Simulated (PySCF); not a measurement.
## H2S2F2: geometry relaxation

- system: H2S2F2, SMILES FSF.S
- method: PBE0-D3(BJ)/def2-TZVPD geometry optimisation, gas phase (PySCF 2.14.0)

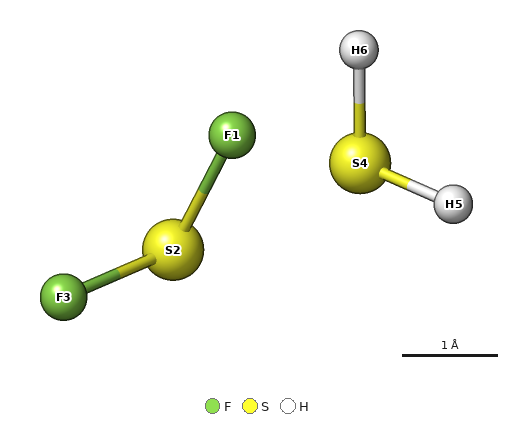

Fig. 1: The starting structure (ball-and-stick view, seen at a tilt; atoms are numbered from 1 in the order of the input). Bond lengths as drawn: F–S 1.67 to 1.68 Å and H–S 1.31 to 1.32 Å.

Input:
```
{"job": {"xc": "PBE0", "basis": "def2-TZVPD", "d3": "d3bj", "grid": 2, "kind": "geom", "shake": 0.01}, "charge": 0, "multiplicity": 1, "parts": [{"atoms": "0-2", "charge": 0, "multiplicity": 1}, {"atoms": "3-5", "charge": 0, "multiplicity": 1}]}
F      1.332570    -0.263054     0.147382
S      0.091802     0.868927     0.260250
F     -1.053217    -0.115794    -0.442900
S      2.096101     2.373132     1.360497
H      2.770048     2.473589     0.234908
H      2.751899     1.314669     1.762109
```

The first line tells a small driver script what to run in PySCF; the rest is the geometry in Å.

Run on 1 CPU thread, shared host.

Run as:
```bash
OMP_NUM_THREADS=1 python <driver script> task.json out
```

What the program printed:
```
step   0  E = -996.86889511  max force = 0.035555
step   1  E = -996.87442915  max force = 0.009966
step   2  E = -996.87494670  max force = 0.000898
step   3  E = -996.87502685  max force = 0.001923
step   4  E = -996.87505820  max force = 0.001083
step   5  E = -996.87507293  max force = 0.000250
optimisation converged
```

Trajectory as extended XYZ (Å, eV, eV/Å), 6 frames, from step=0 to step=5:
```
6
Properties=species:S:1:pos:R:3:forces:R:3 step=0 energy=-27126.18432
F     1.3326   -0.2631    0.1474   -1.3777   1.1099   0.0380
S     0.0918    0.8689    0.2602    0.3861  -1.8283  -0.6184
F    -1.0532   -0.1158   -0.4429    0.8563   0.6009   0.4894
S     2.0961    2.3731    1.3605   -0.8258   0.9020   0.4466
H     2.7700    2.4736    0.2349    0.4339  -0.0010  -0.6240
H     2.7519    1.3147    1.7621    0.5271  -0.7835   0.2685
6
Properties=species:S:1:pos:R:3:forces:R:3 step=1 energy=-27126.33490
F     1.2604   -0.1897   -0.0081    0.5125  -0.2670  -0.0646
S     0.0412    0.7894    0.2663   -0.2870   0.2860   0.1216
F    -1.0423   -0.2133   -0.3622   -0.3096  -0.0990  -0.1011
S     2.1222    2.4307    1.3887    0.1358   0.0052  -0.0028
H     2.8149    2.4952    0.2378   -0.0204  -0.0053   0.0617
H     2.7927    1.3391    1.7997   -0.0312   0.0800  -0.0148
6
Properties=species:S:1:pos:R:3:forces:R:3 step=2 energy=-27126.34899
F     1.2729   -0.1973   -0.0121   -0.0378  -0.0462  -0.0423
S     0.0179    0.7637    0.2557   -0.0296  -0.0069   0.0078
F    -1.0833   -0.2293   -0.3748    0.0409  -0.0007   0.0044
S     2.1456    2.4538    1.3976    0.0249   0.0390   0.0247
H     2.8325    2.5020    0.2454    0.0040  -0.0034   0.0000
H     2.8035    1.3586    1.8105   -0.0025   0.0181   0.0054
6
Properties=species:S:1:pos:R:3:forces:R:3 step=3 energy=-27126.35117
F     1.2622   -0.2181   -0.0282   -0.0543   0.0446   0.0006
S     0.0139    0.7511    0.2516    0.0145  -0.0989  -0.0339
F    -1.0923   -0.2367   -0.3775    0.0277   0.0349   0.0210
S     2.1572    2.4731    1.4048    0.0020   0.0094   0.0051
H     2.8408    2.5071    0.2505    0.0059   0.0028  -0.0071
H     2.8074    1.3751    1.8211    0.0042   0.0072   0.0143
6
Properties=species:S:1:pos:R:3:forces:R:3 step=4 energy=-27126.35202
F     1.2562   -0.2281   -0.0405   -0.0286   0.0346   0.0009
S     0.0097    0.7385    0.2474    0.0121  -0.0557  -0.0162
F    -1.1009   -0.2435   -0.3786    0.0119   0.0163   0.0106
S     2.1651    2.4860    1.4082   -0.0079  -0.0020  -0.0055
H     2.8476    2.5095    0.2527    0.0051  -0.0004   0.0006
H     2.8114    1.3890    1.8331    0.0073   0.0072   0.0097
6
Properties=species:S:1:pos:R:3:forces:R:3 step=5 energy=-27126.35242
F     1.2523   -0.2316   -0.0520    0.0023   0.0077  -0.0073
S     0.0050    0.7283    0.2443    0.0026   0.0007   0.0090
F    -1.1072   -0.2512   -0.3785   -0.0033  -0.0060  -0.0021
S     2.1693    2.4949    1.4088   -0.0129  -0.0084  -0.0094
H     2.8538    2.5083    0.2543    0.0046  -0.0011   0.0022
H     2.8158    1.4027    1.8453    0.0067   0.0069   0.0077
```

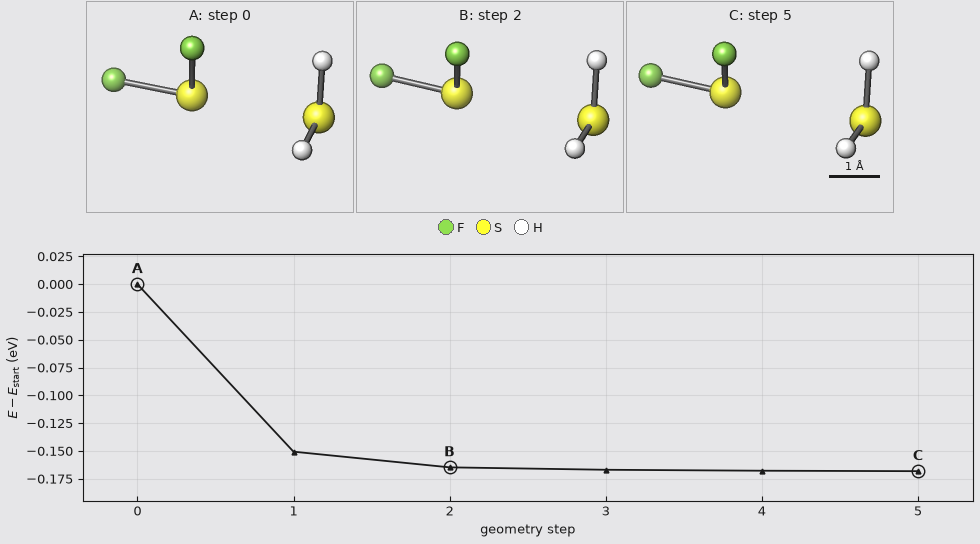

Fig. 2: Frames of the relaxation (ball-and-stick view, seen at a tilt) above the curves, on which the letters mark them (steps are counted from 0).

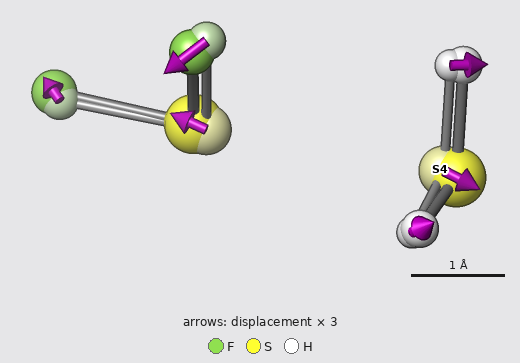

Fig. 3: Start (faint) and end (solid) with the displacements as pink arrows, magnified 3 times (ball-and-stick view, seen at a tilt). The two geometries are laid on each other by the best rigid fit. Over 5 geometry steps the energy falls by 0.168 eV. Largest force component: 1.8 eV/Å at the start, 0.013 eV/Å at the end. The atom that moves furthest after the best rigid fit is F1 (0.20 Å). Largest moves by element: F 0.20 Å, S 0.15 Å, H 0.14 Å. Among the contacts that change: F1–S2 1.683 → 1.602 Å, S2–F3 1.666 → 1.608 Å, S4–H6 1.308 → 1.342 Å, S4–H5 1.316 → 1.342 Å. (Atoms are counted from 1 in the order of the input.)

Summary:

- outcome: converged
- total energy: −996.875073 hartree
- dipole moment: 1.97 D
- point group: C1
- wall time: 66 s
- peak memory: 0.66 GiB

Hardware used: one thread of Intel Xeon Platinum 8259CL. The machine was shared with other jobs.
